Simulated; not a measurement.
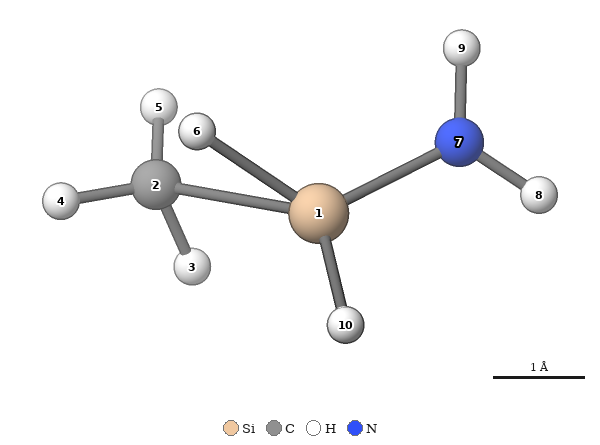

*The structure as given in the input (ball-and-stick view, seen at a tilt; atoms are numbered from 1 in the order of the input).*

Bond lengths as drawn: C–H 1.11 Å, C–Si 2.07 Å, H–N 1.06 Å, H–Si 1.46 to 1.66 Å and N–Si 1.82 Å.

Run report: CH7NSi, geometry relaxation (part 1 of 2)

System: CH7NSi.
Method: RKS PBE0-D4/def2-SVP.

The input holds or restrains some coordinates. It belongs to a series of runs on one base structure; here: pulled along the bonds that form and break, towards end B. Figures and captions count atoms from 1; the log counts them from 0 in places.

The input
```yaml
crystal:
  periodic: [false, false, false]
  atoms:
    - { symbol: Si, position_ang: [0.0, 0.0, 0.0] }
    - { symbol: C, position_ang: [1.1598, 0.0, 1.7145] }
    - { symbol: H, position_ang: [0.1602, -0.3092, 2.085] }
    - { symbol: H, position_ang: [1.9274, -0.7111, 2.085] }
    - { symbol: H, position_ang: [1.3918, 1.0203, 2.085] }
    - { symbol: H, position_ang: [1.6388, 0.0, 0.265] }
    - { symbol: "N", position_ang: [-0.8572, 1.4851, -0.6061] }
    - { symbol: H, position_ang: [-1.8773, 1.43, -0.8888] }
    - { symbol: H, position_ang: [-0.3367, 2.4058, -0.6766] }
    - { symbol: H, position_ang: [-0.6877, -1.1914, -0.4862] }
basis:
  gaussian: { orbitals: def2-SVP }
hamiltonian:
  xc: pbe0
  dispersion: d4
relax:
  f_tol: 0.15
  max_steps: 25
  restrain:
    - { distance: [1, 5], at: 1.11, k: 30.0 }
    - { distance: [0, 1], at: 3.07, k: 30.0 }
    - { distance: [0, 5], at: 2.66, k: 30.0 }
```

Machine: 1 thread of Arm Neoverse V1, 24 GiB of memory available, shared host.

Launched with:
```bash
dft run input.yaml --threads 1 --pin off --max-ram 2048MiB --backend cpu --events-out ev --progress --plain --runs-dir out
```

What the program printed
```
The last accepted step is kept in [file] (removed where the run ends without a failure and the disk answers)
Engine: dft, aarch64-unknown-linux-gnu
Functional definition: PBE0
  parameter a = 0.25
  parameter kappa = 0.804
  parameter beta = 0.06672455060314922
  exchange = (1 - a)*pbe_x(kappa = kappa, mu = beta*pi^2/3) + a*exact_x
  correlation = pbe_c(beta = beta)
884 factors; integrals over basis functions are off by at most 3.2e-4 eV
mean field evaluation 1: about -10495.0140 eV, gradient 6.1e1 eV
mean field evaluation 2: about -10487.2651 eV, gradient 8.0e1 eV
mean field evaluation 4: about -10503.4776 eV, gradient 2.3e0 eV
mean field evaluation 8: about -10503.5057 eV, gradient 7.0e-2 eV
mean field evaluation 16: about -10503.5058 eV, gradient 3.5e-5 eV
mean field -10503.50576202 eV, -385.9967172222 hartree, gradient 3.5e-5 eV, S^2 0.000000; 0 other end points of the search recorded, 0 dependent functions left out
the calculation of the forces begins
reference -10503.50578809 eV, -385.9967181805 hartree; 17, 17 occupied and 64, 64 virtual orbitals, 884 factors
relax step   1: F+E_penalty+E_count = -10503.63008026 eV  Δ(F+E_penalty+E_count) = +0.000e0 eV  max|allowed force component| = 3.420e0 eV/Å  E_restraint = 32.60248092 eV  max|allowed force component, restraints' pulls added| = 4.300e1 eV/Å  Δτ_max = 0.0000 Å  (25 SCF iters, accepted)
  distance C 1 - H 5 = 1.5266 Å
  distance Si 0 - C 1 = 2.0699 Å
  distance Si 0 - H 5 = 1.6601 Å
these checks for a lower state are left out or cut short: starts, cluster_reference, orbital_swaps, neighbouring_geometries, increment
884 factors; integrals over basis functions are off by at most 3.8e-4 eV
mean field -10502.53418926 eV, -385.9610125820 hartree, gradient 1.2e-5 eV, S^2 0.000000; 0 other end points of the search recorded, 0 dependent functions left out
[... from here on the field's lines of each further geometry are left out, up to the last ...]
relax step   2: F+E_penalty+E_count = -10502.67378131 eV  Δ(F+E_penalty+E_count) = +9.563e-1 eV  max|allowed force component| = 5.598e0 eV/Å  E_restraint = 18.50490308 eV  max|allowed force component, restraints' pulls added| = 2.851e1 eV/Å  Δτ_max = 0.1949 Å  (36 SCF iters, accepted)
relax step   3: F+E_penalty+E_count = -10501.97884803 eV  Δ(F+E_penalty+E_count) = +6.949e-1 eV  max|allowed force component| = 6.666e0 eV/Å  E_restraint = 8.15877063 eV  max|allowed force component, restraints' pulls added| = 1.826e1 eV/Å  Δτ_max = 0.1948 Å  (43 SCF iters, accepted)
relax step   4: F+E_penalty+E_count = -10502.77932737 eV  Δ(F+E_penalty+E_count) = -8.005e-1 eV  max|allowed force component| = 8.057e0 eV/Å  E_restraint = 1.89478955 eV  max|allowed force component, restraints' pulls added| = 1.020e1 eV/Å  Δτ_max = 0.1947 Å  (35 SCF iters, accepted)
relax step   5: F+E_penalty+E_count = -10504.61541935 eV  Δ(F+E_penalty+E_count) = -1.836e0 eV  max|allowed force component| = 5.961e0 eV/Å  E_restraint = 0.16085493 eV  max|allowed force component, restraints' pulls added| = 4.660e0 eV/Å  Δτ_max = 0.1949 Å  (30 SCF iters, accepted)
relax step   6: F+E_penalty+E_count = -10505.96225875 eV  Δ(F+E_penalty+E_count) = -1.347e0 eV  max|allowed force component| = 2.958e0 eV/Å  E_restraint = 0.00668655 eV  max|allowed force component, restraints' pulls added| = 3.191e0 eV/Å  Δτ_max = 0.1988 Å  (27 SCF iters, accepted)
relax step   7: F+E_penalty+E_count = -10506.72910052 eV  Δ(F+E_penalty+E_count) = -7.668e-1 eV  max|allowed force component| = 1.102e0 eV/Å  E_restraint = 0.04819449 eV  max|allowed force component, restraints' pulls added| = 2.358e0 eV/Å  Δτ_max = 0.1989 Å  (27 SCF iters, accepted)
relax step   8: F+E_penalty+E_count = -10507.02791078 eV  Δ(F+E_penalty+E_count) = -2.988e-1 eV  max|allowed force component| = 8.225e-1 eV/Å  E_restraint = 0.00760323 eV  max|allowed force component, restraints' pulls added| = 9.549e-1 eV/Å  Δτ_max = 0.1949 Å  (27 SCF iters, accepted)
relax step   9: F+E_penalty+E_count = -10507.13232276 eV  Δ(F+E_penalty+E_count) = -1.044e-1 eV  max|allowed force component| = 1.584e0 eV/Å  E_restraint = 0.01429039 eV  max|allowed force component, restraints' pulls added| = 1.584e0 eV/Å  Δτ_max = 0.1945 Å  (26 SCF iters, accepted)
relax step  10: F+E_penalty+E_count = -10507.15248895 eV  Δ(F+E_penalty+E_count) = -2.017e-2 eV  max|allowed force component| = 1.056e0 eV/Å  E_restraint = 0.00182655 eV  max|allowed force component, restraints' pulls added| = 1.056e0 eV/Å  Δτ_max = 0.1977 Å  (27 SCF iters, accepted)
relax step  11: F+E_penalty+E_count = -10507.23740261 eV  Δ(F+E_penalty+E_count) = -8.491e-2 eV  max|allowed force component| = 4.124e-1 eV/Å  E_restraint = 0.00206667 eV  max|allowed force component, restraints' pulls added| = 2.999e-1 eV/Å  Δτ_max = 0.2000 Å  (27 SCF iters, accepted)
relax step  12: F+E_penalty+E_count = -10507.21898982 eV  Δ(F+E_penalty+E_count) = +1.841e-2 eV  max|allowed force component| = 7.691e-1 eV/Å  E_restraint = 0.00256262 eV  max|allowed force component, restraints' pulls added| = 7.691e-1 eV/Å  Δτ_max = 0.1959 Å  (27 SCF iters, rejected (line search))
relax step  13: F+E_penalty+E_count = -10507.24296789 eV  Δ(F+E_penalty+E_count) = -5.565e-3 eV  max|allowed force component| = 1.668e-1 eV/Å  E_restraint = 0.00166869 eV  max|allowed force component, restraints' pulls added| = 1.342e-1 eV/Å  Δτ_max = 0.0978 Å  (27 SCF iters, accepted)
relax step  14: F+E_penalty+E_count = -10507.25209487 eV  Δ(F+E_penalty+E_count) = -9.127e-3 eV  max|allowed force component| = 2.464e-1 eV/Å  E_restraint = 0.00137286 eV  max|allowed force component, restraints' pulls added| = 2.464e-1 eV/Å  Δτ_max = 0.0970 Å  (27 SCF iters, accepted)
relax step  15: F+E_penalty+E_count = -10507.25357688 eV  Δ(F+E_penalty+E_count) = -1.482e-3 eV  max|allowed force component| = 2.479e-1 eV/Å  E_restraint = 0.00120002 eV  max|allowed force component, restraints' pulls added| = 1.858e-1 eV/Å  Δτ_max = 0.0861 Å  (24 SCF iters, accepted)
relax step  16: F+E_penalty+E_count = -10507.24807657 eV  Δ(F+E_penalty+E_count) = +5.500e-3 eV  max|allowed force component| = 3.563e-1 eV/Å  E_restraint = 0.00097913 eV  max|allowed force component, restraints' pulls added| = 3.104e-1 eV/Å  Δτ_max = 0.1158 Å  (24 SCF iters, rejected (line search))
the calculation of the forces begins
reference -10507.12843631 eV, -386.1298480470 hartree; 17, 17 occupied and 64, 64 virtual orbitals, 884 factors
relax step  17: F+E_penalty+E_count = -10507.25668199 eV  Δ(F+E_penalty+E_count) = -3.105e-3 eV  max|allowed force component| = 2.140e-1 eV/Å  E_restraint = 0.00133893 eV  max|allowed force component, restraints' pulls added| = 3.967e-2 eV/Å  Δτ_max = 0.0445 Å  (24 SCF iters, accepted)
  distance C 1 - H 5 = 1.1050 Å
  distance Si 0 - C 1 = 3.0780 Å
  distance Si 0 - H 5 = 2.6590 Å
884 factors; integrals over basis functions are off by at most 5.8e-4 eV
mean field evaluation 128: about -10507.1191 eV, gradient 7.2e-2 eV
```

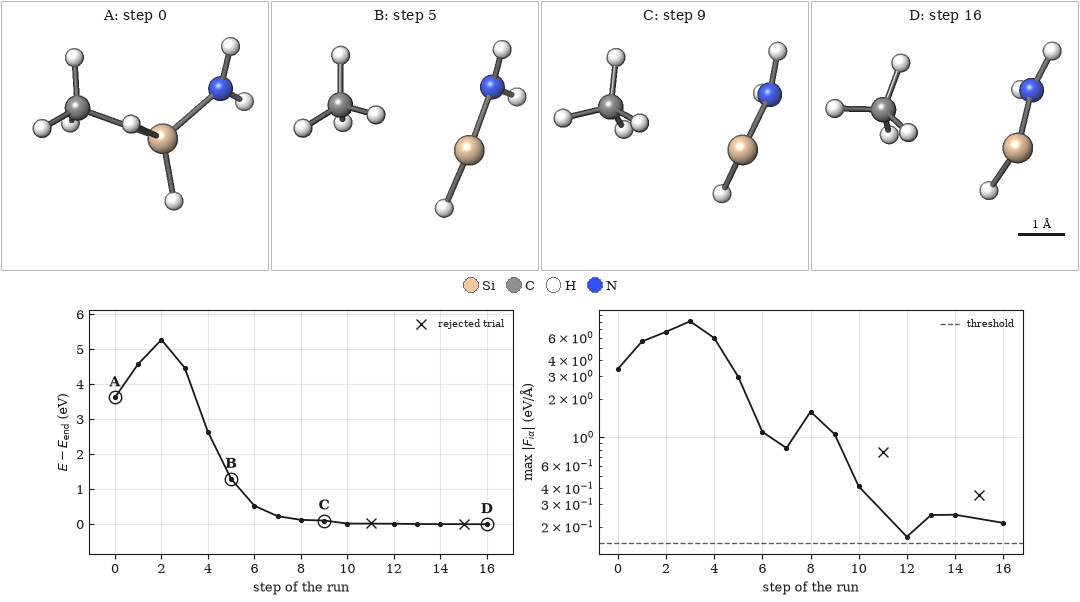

*Frames of the restrained relaxation (ball-and-stick view, seen at a tilt) above the curves, on which the letters mark them (the first geometry is step 0 here and step 1 in the log).*

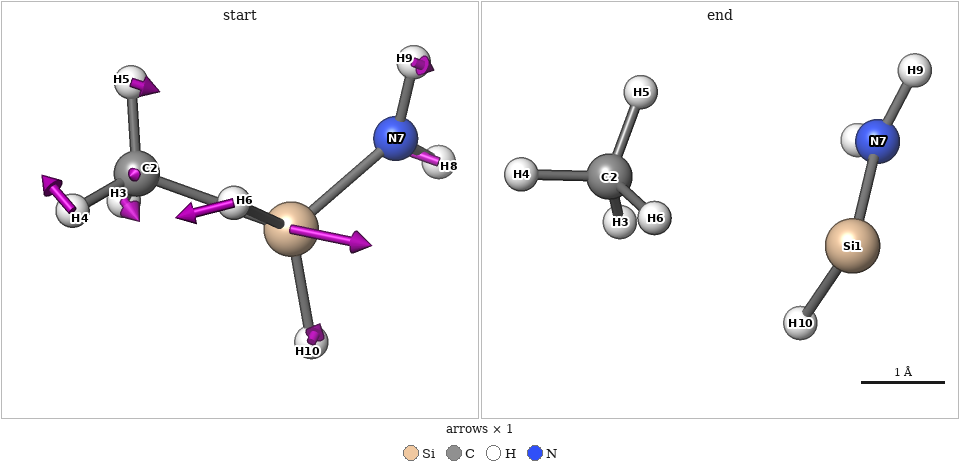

*Before (left) and after (right) the restrained relaxation, at one scale (ball-and-stick view, seen at a tilt). The pink arrows give the displacements, at true length.*

After 16 geometry steps the energy has fallen by 3.627 eV. The largest force component goes from 3.4 to 0.21 eV/Å. The line search rejected the trial steps at points 11, 15 (counted from 0) and went back. The largest move after the best rigid fit is that of Si1, 1.09 Å. By element the largest moves are Si 1.09 Å, H 0.79 Å, C 0.15 Å, N 0.04 Å. Among the contacts that change: Si1–C2 2.070 → 3.078 Å, Si1–H6 1.660 → 2.659 Å, C2–H6 1.527 → 1.105 Å, Si1–N7 1.819 → 1.720 Å. New bonds form: C2–H6 (1.53 → 1.11 Å). Bonds break: Si1–C2 (2.07 → 3.08 Å), Si1–H6 (1.66 → 2.66 Å). Among the angles that change: N7–Si1–H10 109.5° → 94.4°, H8–N7–H9 120.0° → 111.9°, Si1–N7–H8 120.0° → 127.1°. (Atoms are counted from 1 in the order of the input.)

```
mean field -10507.12840927 eV, -386.1298470531 hartree, gradient 7.6e-5 eV, S^2 0.000000; 1 other end points of the search recorded, 0 dependent functions left out
the calculation of the forces begins
reference -10507.12843631 eV, -386.1298480470 hartree; 17, 17 occupied and 64, 64 virtual orbitals, 884 factors
Total energy: -10507.25670904 eV, -386.1345619827 hartree
Atom 0 at     0.077839     0.103665    -1.079903 Å, force    -0.116713    -0.019482    -0.214045 eV/Å
Atom 1 at     1.314828    -0.052234     1.734257 Å, force     0.167983    -0.043954     0.113328 eV/Å
Atom 2 at     0.312799    -0.500390     1.762360 Å, force     0.017992     0.001946    -0.002963 eV/Å
Atom 3 at     1.877082    -0.377824     2.621771 Å, force    -0.010523     0.012781    -0.021872 eV/Å
Atom 4 at     1.231584     1.042887     1.728379 Å, force     0.002670    -0.032236     0.005246 eV/Å
Atom 5 at     1.860511    -0.383030     0.832097 Å, force    -0.082693     0.047909     0.129222 eV/Å
Atom 6 at    -0.902632     1.440383    -0.622401 Å, force     0.036134     0.023793    -0.025618 eV/Å
Atom 7 at    -1.761268     1.413887    -0.082264 Å, force    -0.004806     0.003796     0.000068 eV/Å
Atom 8 at    -0.641520     2.389041    -0.871593 Å, force    -0.023743     0.010444     0.017640 eV/Å
Atom 9 at    -0.850123    -0.946885    -0.445902 Å, force     0.013700    -0.004998    -0.001006 eV/Å
Dipole moment:    -0.235222     0.327585     0.229631 e Å
```

Trajectory as extended XYZ (Å, eV, eV/Å), 17 frames, from step=1 to step=17
```
10
Properties=species:S:1:pos:R:3:forces:R:3 step=1 energy=-10503.63008
Si    0.0000    0.0000    0.0000    3.4201   2.0830  -2.1163
C     1.1598    0.0000    1.7145   -3.1090   0.2081   2.9954
H     0.1602   -0.3092    2.0850    0.8334   0.0324   1.9628
H     1.9274   -0.7111    2.0850   -0.3225  -0.0138  -0.9801
H     1.3918    1.0203    2.0850   -0.3271  -0.3061  -0.3089
H     1.6388    0.0000    0.2650   -1.3785  -0.0422  -3.3406
N    -0.8572    1.4851   -0.6061    0.4116  -0.2841   0.6187
H    -1.8773    1.4300   -0.8888    1.9201   0.4489   0.7808
H    -0.3367    2.4058   -0.6766   -1.3130  -1.6832  -0.1318
H    -0.6877   -1.1914   -0.4862   -0.1351  -0.4430   0.5199
10
Properties=species:S:1:pos:R:3:forces:R:3 step=2 energy=-10502.67378
Si   -0.1506    0.0053   -0.1237    5.5980   1.8925  -0.5231
C     1.2147    0.0011    1.7575   -3.2286   0.4654   0.5966
H     0.1737   -0.3073    2.0959    1.2889   0.1719   0.5370
H     1.9351   -0.7177    2.0843    0.6448  -0.8069  -0.0314
H     1.3937    1.0235    2.0867    0.0699   0.1911   0.0516
H     1.7331   -0.0002    0.3402   -2.9003  -0.0171  -1.2315
N    -0.8684    1.4970   -0.6104   -0.5377   0.5751   0.2609
H    -1.8704    1.4359   -0.8859    1.1087   0.7846   0.6901
H    -0.3426    2.3981   -0.6775   -1.0191  -1.3375  -0.3484
H    -0.6992   -1.2062   -0.4902   -1.0246  -1.9191  -0.0017
```

The PBE0-D4/def2-SVP relaxation behind this (10 atoms in its input) took 52 s of wall time on one thread of Arm Neoverse V1. The machine was shared with other jobs. The program was a development build.
